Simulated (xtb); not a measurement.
# C3H6NO (SMILES COCC=[N]) at GFN2-xTB

Aim: the vertical doublet–quartet gap of C3H6NO at GFN2-xTB, from 2 runs. 

The results are computed with xtb 6.7.1.

1 further run of the same task is left out (set aside as unsound or not needed).

## (1) The molecule

The species is C3H6NO (11 atoms), meant as a doublet with charge 0. SMILES: `COCC=[N]`. The coordinates come from a GFN2-xTB relaxation. This is one conformer, not always the lowest.

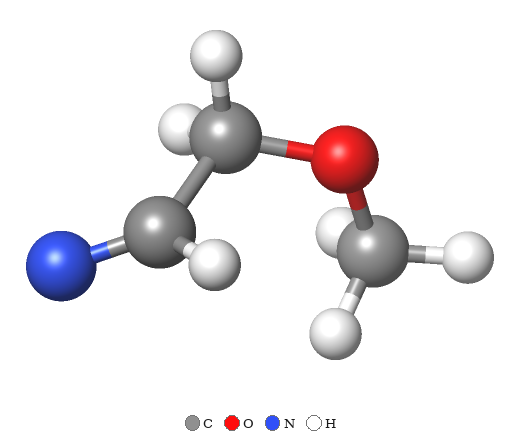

The structure, seen from a chosen angle (carbon grey, oxygen red, nitrogen blue, hydrogen white).

## (2) Energy and forces at GFN2-xTB

mol.coord reads:

```
$coord
     -0.671835431827      1.069452705709      2.601037935196  c
      0.248064348380      2.010668596602      0.286501377755  o
      1.355916288941      0.187101783599     -1.244875981858  c
     -0.593014955169     -1.615564658465     -2.460876948533  c
     -0.280983377471     -3.847009958207     -2.890770744624  n
     -1.436267443761      2.681162322880      3.622661672691  h
     -2.164983631939     -0.333839017176      2.301327371831  h
      0.846219358607      0.198043297861      3.707567067471  h
      2.742824086327     -0.960472200102     -0.213501257560  h
      2.287286706725      1.193040794260     -2.792920725891  h
     -2.333207051553     -0.582583666961     -2.916149766478  h
$end
```

Command:

```bash
$ xtb mol.coord --chrg 0 -u 1 --grad --json --gfn 2 | tee out.txt
```

What it wrote:

```text
* xtb version 6.7.1
[...]
          :  # basis functions                  26          :
[...]
          :  # electrons                        29          :
[...]
          :  Hamiltonian                  GFN2-xTB          :
[...]
          :  net charge                          0          :
          :  unpaired electrons                  1          :
[...]
   *** convergence criteria satisfied after 11 iterations ***
[...]
         ::                     SUMMARY                     ::
         :::::::::::::::::::::::::::::::::::::::::::::::::::::
         :: total energy             -16.349801089984 Eh    ::
         :: gradient norm              0.000314735133 Eh/a0 ::
         :: HOMO-LUMO gap              3.415309314090 eV    ::
         ::.................................................::
         :: SCC energy               -16.538112827886 Eh    ::
         :: -> isotropic ES            0.025185585911 Eh    ::
         :: -> anisotropic ES          0.002664891343 Eh    ::
         :: -> anisotropic XC          0.013910662670 Eh    ::
         :: -> dispersion             -0.005082104947 Eh    ::
         :: repulsion energy           0.188311737902 Eh    ::
         :: add. restraining           0.000000000000 Eh    ::
         :: total charge               0.000000000000 e     ::
         :::::::::::::::::::::::::::::::::::::::::::::::::::::
[...]
        15        1.0000           -0.3617017              -9.8424 (HOMO)
        16                         -0.2361914              -6.4271 (LUMO)
[...]
     #   Z          covCN         q      C6AA      α(0)
     1   6 c        3.654     0.036    20.258     6.462
     2   8 o        1.702    -0.285    18.736     5.844
     3   6 c        3.706     0.085    19.298     6.280
     4   6 c        2.807     0.076    26.284     8.399
     5   7 n        0.913    -0.265    26.842     7.492
     6   1 h        0.925     0.067     2.117     2.275
     7   1 h        0.924     0.041     2.434     2.440
     8   1 h        0.924     0.040     2.448     2.447
     9   1 h        0.924     0.052     2.294     2.369
    10   1 h        0.924     0.075     2.029     2.228
    11   1 h        0.924     0.076     2.021     2.223
[...]
     #   Z sym  total        # sym  WBO       # sym  WBO       # sym  WBO
 ---------------------------------------------------------------------------
     1   6 c    3.945 --     2 o    0.988     6 h    0.980     8 h    0.976
                             7 h    0.974
     2   8 o    2.148 --     3 c    1.024     1 c    0.988
     3   6 c    3.939 --     2 o    1.024     9 h    0.959    10 h    0.947
                             4 c    0.873     5 n    0.102
     4   6 c    3.975 --     5 n    2.199     3 c    0.873    11 h    0.871
     5   7 n    2.495 --     4 c    2.199     3 c    0.102
     6   1 h    0.995 --     1 c    0.980
     7   1 h    0.998 --     1 c    0.974
     8   1 h    0.998 --     1 c    0.976
     9   1 h    0.997 --     3 c    0.959
    10   1 h    0.994 --     3 c    0.947
    11   1 h    0.984 --     4 c    0.871
[...]
molecular dipole:
                 x           y           z       tot (Debye)
 q only:        0.036       0.546       0.527
   full:       -0.017       0.853       0.636       2.705
molecular quadrupole (traceless):
[...]
          | TOTAL ENERGY              -16.349801089984 Eh   |
          | GRADIENT NORM               0.000314735133 Eh/α |
          | HOMO-LUMO GAP               3.415309314090 eV   |
           -------------------------------------------------
[...]
```

Standard error:

```text
normal termination of xtb
```

Wall time 0.034 s (1 thread of Intel Xeon Platinum 8559C (Emerald Rapids), shared host).

## (3) The quartet: the charge distribution at GFN2-xTB

xtb.inp reads:

```
$chrg 0
$spin 3
$end
```

geo.gen reads:

```
11 C
 C O N H
   1  1     -0.35552000      0.56593000      1.37641000
   2  2      0.13127000      1.06400000      0.15161000
   3  1      0.71752000      0.09901000     -0.65876000
   4  1     -0.31381000     -0.85492000     -1.30224000
   5  3     -0.14869000     -2.03575000     -1.52973000
   6  4     -0.76004000      1.41881000      1.91703000
   7  4     -1.14566000     -0.17666000      1.21781000
   8  4      0.44780000      0.10480000      1.96196000
   9  4      1.45144000     -0.50826000     -0.11298000
  10  4      1.21038000      0.63133000     -1.47795000
  11  4     -1.23468000     -0.30829000     -1.54316000
```

Command:

```bash
$ xtb --input xtb.inp --vfukui --gfn 2 -- geo.gen > geo.out 2> xtb.err
```

What it wrote:

```text
* xtb version 6.7.1
[...]
          :  # basis functions                  26          :
[...]
          :  # electrons                        29          :
[...]
          :  Hamiltonian                  GFN2-xTB          :
[...]
          :  net charge                          0          :
          :  unpaired electrons                  3          :
[...]
   *** convergence criteria satisfied after 13 iterations ***
[...]
         ::                     SUMMARY                     ::
         :::::::::::::::::::::::::::::::::::::::::::::::::::::
         :: total energy             -16.142967051661 Eh    ::
         :: gradient norm              0.242069425652 Eh/a0 ::
         :: HOMO-LUMO gap              5.794691547405 eV    ::
         ::.................................................::
         :: SCC energy               -16.331278789568 Eh    ::
         :: -> isotropic ES            0.022844800327 Eh    ::
         :: -> anisotropic ES          0.003179145421 Eh    ::
         :: -> anisotropic XC          0.006034933292 Eh    ::
         :: -> dispersion             -0.005043145279 Eh    ::
         :: repulsion energy           0.188311737907 Eh    ::
         :: add. restraining           0.000000000000 Eh    ::
         :: total charge               0.000000000363 e     ::
         :::::::::::::::::::::::::::::::::::::::::::::::::::::
[...]
        16        1.0000           -0.1905975              -5.1864 (HOMO)
        17                          0.0223535               0.6083 (LUMO)
[...]
     #   Z          covCN         q      C6AA      α(0)
     1   6 C        3.654     0.027    20.419     6.488
     2   8 O        1.702    -0.237    17.927     5.717
     3   6 C        3.706     0.092    19.195     6.263
     4   6 C        2.807    -0.051    29.247     8.860
     5   7 N        0.913    -0.232    26.074     7.384
     6   1 H        0.925     0.073     2.051     2.240
     7   1 H        0.924     0.073     2.057     2.243
     8   1 H        0.924     0.056     2.245     2.343
     9   1 H        0.924     0.047     2.362     2.404
    10   1 H        0.924     0.067     2.117     2.276
    11   1 H        0.924     0.085     1.925     2.170
[...]
     #   Z sym  total        # sym  WBO       # sym  WBO       # sym  WBO
 ---------------------------------------------------------------------------
     1   6 C    3.937 --     2 O    0.993     6 H    0.978     8 H    0.965
                             7 H    0.953
     2   8 O    2.264 --     3 C    1.029     1 C    0.993     5 N    0.158
     3   6 C    3.907 --     2 O    1.029     9 H    0.961    10 H    0.938
                             4 C    0.826     5 N    0.119
     4   6 C    3.422 --     5 N    1.713     3 C    0.826    11 H    0.807
     5   7 N    2.203 --     4 C    1.713     2 O    0.158    11 H    0.138
                             3 C    0.119
     6   1 H    0.995 --     1 C    0.978
     7   1 H    0.993 --     1 C    0.953
     8   1 H    0.996 --     1 C    0.965
     9   1 H    0.997 --     3 C    0.961
    10   1 H    0.992 --     3 C    0.938
[...]
molecular dipole:
                 x           y           z       tot (Debye)
 q only:        0.011       0.713       0.878
   full:        0.062       0.765       0.945       3.093
molecular quadrupole (traceless):
[...]
          | TOTAL ENERGY              -16.142967051661 Eh   |
          | GRADIENT NORM               0.242069425652 Eh/α |
          | HOMO-LUMO GAP               5.794691547405 eV   |
           -------------------------------------------------
[...]
```

Standard error:

```text
normal termination of xtb
```

It took 0.038 s on 1 thread of Intel Xeon Platinum 8559C (Emerald Rapids), shared host.

Atomic charges (e):

| atom | Mulliken |
| --- | --- |
| C1 | +0.027 |
| O2 | -0.237 |
| C3 | +0.092 |
| C4 | -0.051 |
| N5 | -0.232 |
| H6 | +0.073 |
| H7 | +0.073 |
| H8 | +0.056 |
| H9 | +0.047 |
| H10 | +0.067 |
| H11 | +0.085 |

## (4) Results

Level: GFN2-xTB.

| quantity | value |
| --- | --- |
| doublet: total energy | -16.34980 Eh |
| doublet: dipole moment | 2.71 D |
| doublet: HOMO energy (partly filled) | -9.84 eV |
| doublet: LUMO energy | -6.43 eV |
| doublet: dispersion energy | -13.34 kJ/mol |
| doublet: largest force on an atom | 0.010 eV/Å |
| doublet: mean polarisability (D4 model) | 48.5 bohr³ |
| quartet: total energy | -16.14297 Eh |
| quartet: dipole moment | 3.09 D |
| quartet: HOMO energy (partly filled) | -5.19 eV |
| quartet: LUMO energy | 0.61 eV |
| quartet: dispersion energy | -13.24 kJ/mol |
| quartet: mean polarisability (D4 model) | 48.4 bohr³ |
| vertical energy of the quartet above the doublet | 5.628 eV |

**Reading.** The method runs without spin polarisation, so open shells lack the exchange term that lowers high spin: such gaps come out too high and can have the wrong sign. At this shape the quartet lies 5.63 eV (543 kJ/mol) above the doublet.
